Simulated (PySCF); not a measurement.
## Frequency calculation, with input and output: TiF2

The run: frequency calculation of TiF2. Method and program: UKS-based PBE0, Ti def2-TZVP, F def2-TZVP; non-relativistic Hamiltonian; density fitting (PySCF 2.14.0).

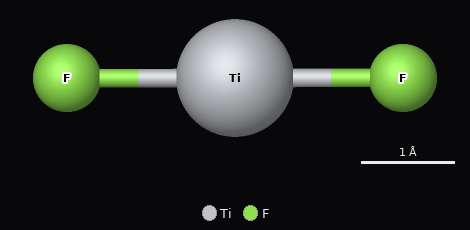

Figure 1. The structure (ball-and-stick view, seen on its broad side). Sticks mark near contacts. Bond lengths as drawn: F–Ti 1.81 Å.

The input:
```python
from pyscf import gto, scf, dft
mol = gto.M(atom='''
Ti    -0.000000    -0.000000     0.000000
F     -0.000000    -0.000000     1.814715
F      0.000000     0.000000    -1.814715''',
    basis={'Ti': 'def2-TZVP', 'F': 'def2-TZVP'},
    charge=0, spin=0)
mf = dft.UKS(mol, xc='PBE0')
mf.grids.atom_grid = (75, 302)
aux = {'Ti': 'def2-universal-JKFIT', 'F': 'def2-universal-JKFIT'}
mf = mf.density_fit(auxbasis=aux)
mf.conv_tol = 1e-09
mf.diis_space = 10
mf.max_cycle = 60
mf.verbose = 4
mf.kernel()
```

The script is an equivalent of the set-up of the self-consistent field. The run itself was carried out by a driver, which started from the orbitals of the step before it where there was one and computed the further properties.

Launch command:
```bash
OMP_NUM_THREADS=2 python axn.py task.json out
```

Output:
```
init E= -1048.9308961828
  alpha nocc = 20  HOMO = -0.214059396964181  LUMO = -0.0915534094688009
  beta  nocc = 20  HOMO = -0.214300761733  LUMO = -0.0915534094688009
  HOMO = -0.214059396964  LUMO = -0.0915534094688  gap/eV = 3.33356
cycle= 1 E= -1048.93089618265  delta_E= 1.55e-10  |g|= 2.36e-05  |ddm|= 2.23e-05
  alpha nocc = 20  HOMO = -0.214048250629958  LUMO = -0.0915453530803644
  beta  nocc = 20  HOMO = -0.214289477513205  LUMO = -0.0915453530803644
  HOMO = -0.21404825063  LUMO = -0.0915453530804  gap/eV = 3.33347
cycle= 2 E= -1048.93089618194  delta_E= 7.12e-10  |g|= 5.1e-05  |ddm|= 4.4e-05
  alpha nocc = 20  HOMO = -0.21405515648371  LUMO = -0.0915502943946605
  beta  nocc = 20  HOMO = -0.214296368457042  LUMO = -0.0915502943946605
  HOMO = -0.214055156484  LUMO = -0.0915502943947  gap/eV = 3.33353
cycle= 3 E= -1048.93089618286  delta_E= -9.17e-10  |g|= 2.82e-06  |ddm|= 2.82e-05
  alpha nocc = 20  HOMO = -0.214055616616207  LUMO = -0.0915506094841761
  beta  nocc = 20  HOMO = -0.21429678359231  LUMO = -0.0915506094841761
  HOMO = -0.214055616616  LUMO = -0.0915506094842  gap/eV = 3.33353
cycle= 4 E= -1048.93089618286  delta_E= -4.09e-12  |g|= 2.49e-07  |ddm|= 1.68e-06
  alpha nocc = 20  HOMO = -0.21405573057622  LUMO = -0.0915506414251613
  beta  nocc = 20  HOMO = -0.214296792900164  LUMO = -0.0915506414251613
  HOMO = -0.214055730576  LUMO = -0.0915506414252  gap/eV = 3.33353
Extra cycle  E= -1048.93089618286  delta_E= -1.36e-12  |g|= 2.63e-07  |ddm|= 1.34e-06
converged SCF energy = -1048.93089618286  <S^2> = 0.98510619  2S+1 = 2.2227066
```

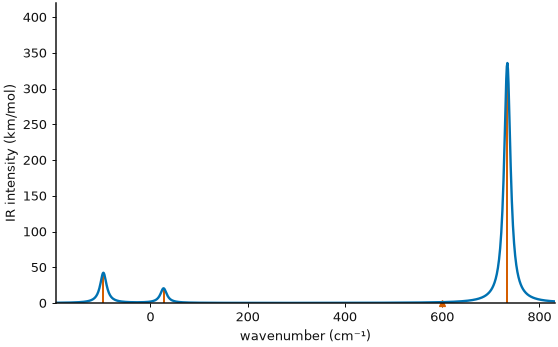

Figure 2. Harmonic infrared spectrum, unscaled: sticks (degenerate modes added up, dark ones marked on the axis) with a Lorentzian envelope of 16 cm⁻¹ full width, scaled to the tallest stick; imaginary modes are drawn at negative wavenumbers. 4 modes from 97i to 734 cm⁻¹, 1 imaginary beyond 8i (97i cm⁻¹): not a clean minimum; so soft a mode can be a shallow saddle, an incomplete relaxation or noise of the force constants. The strongest line is at 734 cm⁻¹ (336 km/mol). All modes, in cm⁻¹ (km/mol): 97i (42), 27 (20), 599 (0.0), 734 (336). The two bends of a linear molecule should be equal; they aren't, because the electronic state found breaks the axial symmetry.

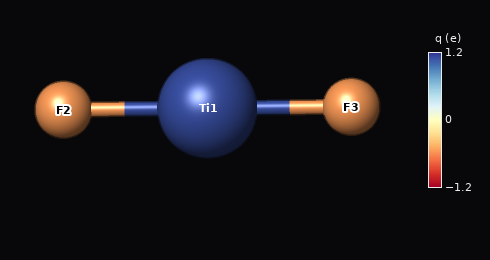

Figure 3. Mulliken charges, as the colour of each atom (ball-and-stick view, seen at a tilt; atoms are numbered from 1 in the order of the input). By element: Ti +1.10 and F −0.55 e.

Results in brief:

```csv
quantity,value
outcome,converged
total energy,−1048.930896 hartree
⟨S²⟩,0.985
HOMO,−5.82 eV
LUMO,−2.49 eV
zero-point energy,0.003100 hartree
dipole moment,0.00 D
"wavenumbers, lowest and highest",97i and 734 cm⁻¹
hardware,"2 threads of Arm Neoverse V2, 24 GiB of memory available, shared host"
wall time,38 s (CPU time 71 s)
peak memory,1.2 GiB
```

Notes:

Checks after the run noted: the SCF density has lower symmetry than the nuclear frame; spin contamination. ⟨S²⟩ is 0.99 against 0.00 for a pure state: the solution is spin-contaminated.
